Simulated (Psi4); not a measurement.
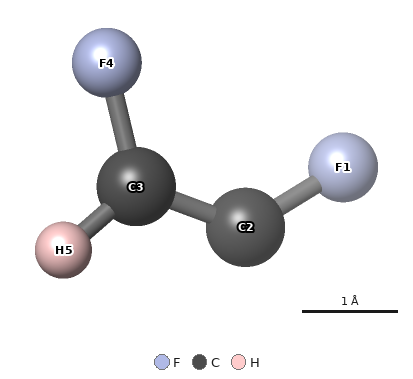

*The structure (ball-and-stick view, seen at a tilt; atoms are numbered from 1 in the order of the input).*

**Single-point calculation, with input and output: C$_{2}$HF$_{2}$**

System: C$_{2}$HF$_{2}$, multiplicity 2, SMILES F[C]=CF.
Method: wB97X-D/def2-SVP, UKS (Psi4 1.11).

The geometry comes from this level: PBE0-D4/def2-TZVP.

### The input (c2hf2.py)
```python
import psi4

psi4.set_memory(1600000000)
psi4.set_num_threads(1)
psi4.core.set_output_file('psi4.out', False)

m = psi4.geometry("""
0 2
F     -1.049400     0.476000    -1.486200
C     -0.104000    -0.180300    -0.893200
C      0.314100    -0.175100     0.351300
F     -0.242000     0.599600     1.294700
H      1.131100    -0.793900     0.692000
units angstrom
symmetry c1
""")

psi4.set_options({
    'basis': 'def2-SVP',
    'reference': 'uks',
    'scf_type': 'df',
    'guess': 'sad',
})

E, wfn = psi4.energy('wb97x-d', molecule=m, return_wfn=True)
print(f'total energy {E:.8f} hartree = {E * 27.211386:.5f} eV')
```

Run on 1 thread of Intel Xeon @ 2.60GHz (Ice Lake), 24 GiB of memory available, shared host.

Launch command:
```bash
python c2hf2.py
```

### The program's output
```
=> Loading Basis Set <=

    Name: DEF2-SVP
    Role: ORBITAL
    Keyword: BASIS

   => WB97X-D: Empirical Dispersion <=

    Chai and Head-Gordon Dispersion Correction

        s6 =       1.000000

         ---------------------------------------------------------
                                   SCF
                              UKS Reference
                        1 Threads,   1525 MiB Core
         ---------------------------------------------------------

  ==> Geometry <==

    Molecular point group: c1
    Full point group: C1

    Geometry (in Angstrom), charge = 0, multiplicity = 2:

       Center              X                  Y                   Z               Mass
    ------------   -----------------  -----------------  -----------------  -----------------
         F           -0.718100752618     0.232053327866    -1.336312934877    18.998403162730
         C            0.227299247382    -0.424246672134    -0.743312934877    12.000000000000
         C            0.645399247382    -0.419046672134     0.501187065123    12.000000000000
         F            0.089299247382     0.355653327866     1.444587065123    18.998403162730
         H            1.462399247382    -1.037846672134     0.841887065123     1.007825032230

  Running in c1 symmetry.

  Rotational constants: A =      0.89566  B =      0.18401  C =      0.15265 [cm^-1]
  Rotational constants: A =  26851.12464  B =   5516.59573  C =   4576.37418 [MHz]
  Nuclear repulsion =  105.172287960064480

  Charge       = 0
  Multiplicity = 2
  Electrons    = 31
  Nalpha       = 16
  Nbeta        = 15

  ==> Algorithm <==

  SCF Algorithm Type is DF.
  DIIS enabled.
  MOM disabled.
  Fractional occupation disabled.
  Guess Type is SAD.
  Energy threshold   = 1.00e-06
  Density threshold  = 1.00e-06
  Integral threshold = 1.00e-12

  ==> Primary Basis <==

  Basis Set: DEF2-SVP
    Blend: DEF2-SVP
    Number of shells: 27
    Number of basis functions: 61
    Number of Cartesian functions: 65
    Spherical Harmonics?: true
    Max angular momentum: 2

  ==> DFT Potential <==

   => LibXC <=

    Version 7.1.2

   => Composite Functional: WB97X-D <=

    wB97X-D Hyb-GGA Exchange-Correlation Functional

    Deriv               =              1
    GGA                 =           TRUE
    Meta                =          FALSE

    Exchange Hybrid     =           TRUE
    MP2 Hybrid          =          FALSE

   => Exchange-Correlation Functionals <=

    1.0000   wB97X-D range-separated functional

   => Exact (HF) Exchange <=

    0.7780            HF,LR [omega = 0.2000]
    0.2220               HF

   => LibXC Density Thresholds  <==

    XC_HYB_GGA_XC_WB97X_D:  1.00E-14

   => Molecular Quadrature <=

    Radial Scheme          =       TREUTLER
    Pruning Scheme         =           NONE
    Nuclear Scheme         =       TREUTLER

    Blocking Scheme        =         OCTREE
    BS radius alpha        =              1
    Pruning alpha          =              1
    Radial Points          =             75
    Spherical Points       =            302
    Total Points           =         108374
    Total Blocks           =            873
    Max Points             =            256
    Max Functions          =             60
    Weights Tolerance      =       1.00E-15

   => Loading Basis Set <=

    Name: (DEF2-SVP AUX)
    Role: JKFIT
    Keyword: DF_BASIS_SCF

  ==> Integral Setup <==

  DFHelper Memory: AOs need 0.028 GiB; user supplied 0.958 GiB.
  SCF_SUBTYPE=INCORE selected. In-core MEM_DF algorithm will be used.
  Using in-core AOs.

  ==> MemDFJK: Density-Fitted J/K Matrices <==

    J tasked:                   Yes
    K tasked:                   Yes
    wK tasked:                  Yes
    Omega:                2.000E-01
    Memory [MiB]:               981
    Algorithm:                 Core
    Schwarz Cutoff:           1E-12
    Mask sparsity (%):       1.1825
    Fitting Condition:        1E-10

   => Auxiliary Basis Set <=

  Basis Set: (DEF2-SVP AUX)
    Blend: DEF2-UNIVERSAL-JKFIT
    Number of shells: 106
    Number of basis functions: 322
    Number of Cartesian functions: 384
    Spherical Harmonics?: true
    Max angular momentum: 4

  Cached 100.0% of DFT collocation blocks in 0.160 [GiB].

  Minimum eigenvalue in the overlap matrix is 3.0467767702E-03.
  Reciprocal condition number of the overlap matrix is 7.1170483304E-04.
    Using symmetric orthogonalization.

  ==> Pre-Iterations <==

  SCF Guess: Superposition of Atomic Densities via on-the-fly atomic UHF (no occupation information).

   -------------------------
    Irrep   Nso     Nmo
   -------------------------
     A         61      61
   -------------------------
    Total      61      61
   -------------------------

  ==> Iterations <==

                           Total Energy        Delta E     RMS |[F,P]|

   @DF-UKS iter SAD:  -275.58020878548564   -2.75580e+02   0.00000e+00
   @DF-UKS iter   1:  -276.00982507458775   -4.29616e-01   5.28964e-03 ADIIS/DIIS
   @DF-UKS iter   2:  -276.04048582202631   -3.06607e-02   3.81744e-03 ADIIS/DIIS
   @DF-UKS iter   3:  -276.06098540894590   -2.04996e-02   1.03952e-03 ADIIS/DIIS
   @DF-UKS iter   4:  -276.06290539991369   -1.91999e-03   2.36616e-04 ADIIS/DIIS
   @DF-UKS iter   5:  -276.06317798209892   -2.72582e-04   1.15902e-04 ADIIS/DIIS
   @DF-UKS iter   6:  -276.06325177773846   -7.37956e-05   6.66623e-05 DIIS
   @DF-UKS iter   7:  -276.06329829633546   -4.65186e-05   4.11220e-05 DIIS
   @DF-UKS iter   8:  -276.06332867533570   -3.03790e-05   1.93462e-05 DIIS
   @DF-UKS iter   9:  -276.06333595395802   -7.27862e-06   1.28904e-05 DIIS
   @DF-UKS iter  10:  -276.06333705486026   -1.10090e-06   3.13622e-06 DIIS
   @DF-UKS iter  11:  -276.06333712107806   -6.62178e-08   4.88870e-07 DIIS
  Energy and wave function converged.

  ==> Post-Iterations <==

   Electrons on quadrature grid:
      Nalpha   =   16.0000015990 ; deviation = 1.599e-06
      Nbeta    =   15.0000019654 ; deviation = 1.965e-06
      Ntotal   =   31.0000035644 ; deviation = 3.564e-06

   @Spin Contamination Metric:   1.404013126E-02
   @S^2 Expected:                7.500000000E-01
   @S^2 Observed:                7.640401313E-01
   @S   Expected:                5.000000000E-01
   @S   Observed:                5.000000000E-01

    Orbital Energies [Eh]
    ---------------------

    Alpha Occupied:

       1A    -24.883004     2A    -24.834421     3A    -10.415276
       4A    -10.394496     5A     -1.376176     6A     -1.319101
       7A     -0.885596     8A     -0.730191     9A     -0.659956
      10A     -0.643664    11A     -0.610256    12A     -0.587182
      13A     -0.555601    14A     -0.487755    15A     -0.377595
      16A     -0.357592

    Alpha Virtual:

      17A      0.088918    18A      0.145996    19A      0.186098
      20A      0.342271    21A      0.421412    22A      0.478925
      23A      0.523998    24A      0.533107    25A      0.540355
      26A      0.609562    27A      0.633248    28A      0.713463
      29A      0.758011    30A      0.850923    31A      1.188479
      32A      1.220893    33A      1.244792    34A      1.254591
      35A      1.368511    36A      1.387900    37A      1.438309
      38A      1.586488    39A      1.628504    40A      1.718626
      41A      1.736822    42A      1.821959    43A      1.890121
      44A      1.932004    45A      2.020655    46A      2.079307
      47A      2.108385    48A      2.391526    49A      2.548900
      50A      2.614116    51A      2.956544    52A      3.110988
      53A      3.119873    54A      3.160443    55A      3.208362
      56A      3.344439    57A      3.409704    58A      3.469494
      59A      3.639191    60A      3.844349    61A      4.020418

    Beta Occupied:

       1A    -24.878451     2A    -24.833304     3A    -10.400456
       4A    -10.394418     5A     -1.363997     6A     -1.316001
       7A     -0.865943     8A     -0.718470     9A     -0.649494
      10A     -0.623367    11A     -0.600743    12A     -0.564863
      13A     -0.556978    14A     -0.482399    15A     -0.346200

    Beta Virtual:

      16A     -0.045051    17A      0.108597    18A      0.156341
      19A      0.189073    20A      0.350858    21A      0.440608
      22A      0.493199    23A      0.538336    24A      0.541778
      25A      0.557910    26A      0.638536    27A      0.639239
      28A      0.714499    29A      0.760331    30A      0.868826
      31A      1.193158    32A      1.221814    33A      1.251096
      34A      1.258523    35A      1.379908    36A      1.403920
      37A      1.440406    38A      1.591977    39A      1.646488
      40A      1.739497    41A      1.789029    42A      1.833948
      43A      1.902161    44A      1.945492    45A      2.038502
      46A      2.083167    47A      2.130713    48A      2.407385
      49A      2.565245    50A      2.628491    51A      2.966871
      52A      3.120937    53A      3.128871    54A      3.161401
      55A      3.211820    56A      3.347667    57A      3.423675
      58A      3.476418    59A      3.650643    60A      3.849327
      61A      4.031480

    Final Occupation by Irrep:
              A
    DOCC [    15 ]
    SOCC [     1 ]
    NA   [    16 ]
    NB   [    15 ]

  @DF-UKS Final Energy:  -276.06333712107806

   => Energetics <=

    Nuclear Repulsion Energy =            105.1722879600644802
    One-Electron Energy =                -589.3858630735894621
    Two-Electron Energy =                 230.6655422216839497
    DFT Exchange-Correlation Energy =     -22.5147547606742613
    Empirical Dispersion Energy =          -0.0005494685627665
    VV10 Nonlocal Energy =                  0.0000000000000000
    Total Energy =                       -276.0633371210780638

  UHF NO Occupations:
  HONO-2 :   14  A 1.9993788
  HONO-1 :   15  A 1.9939416
  HONO-0 :   16  A 1.0000000
  LUNO+0 :   17  A 0.0060584
  LUNO+1 :   18  A 0.0006212
  LUNO+2 :   19  A 0.0001765
  LUNO+3 :   20  A 0.0000911

Computation Completed

Properties will be evaluated at   0.000000,   0.000000,   0.000000 [a0]

Properties computed using the SCF density matrix

 Multipole Moments:

 ------------------------------------------------------------------------------------
     Multipole            Electronic (a.u.)      Nuclear  (a.u.)        Total (a.u.)
 ------------------------------------------------------------------------------------

 L = 1.  Multiply by 2.5417464519 to convert [e a0] to [Debye]
 Dipole X            :         -1.6011649            1.9641372            0.3629723
 Dipole Y            :          1.1885769           -1.5273652           -0.3387882
 Dipole Z            :         -0.7480951            0.6871026           -0.0609926
 Magnitude           :                                                    0.5002464

 ------------------------------------------------------------------------------------

	total time  =          5 seconds =       0.08 minutes
```

### Standard output
```
total energy -276.06333712 hartree = -7512.06603 eV
```

### Key numbers

- outcome: converged
- total energy: −276.063337 hartree
- dispersion energy: −0.000549 hartree
- basis functions: 61
- ⟨S²⟩: 0.764
- dipole moment: 1.27 D
- wall time: 6 s
- peak memory: 0.39 GiB
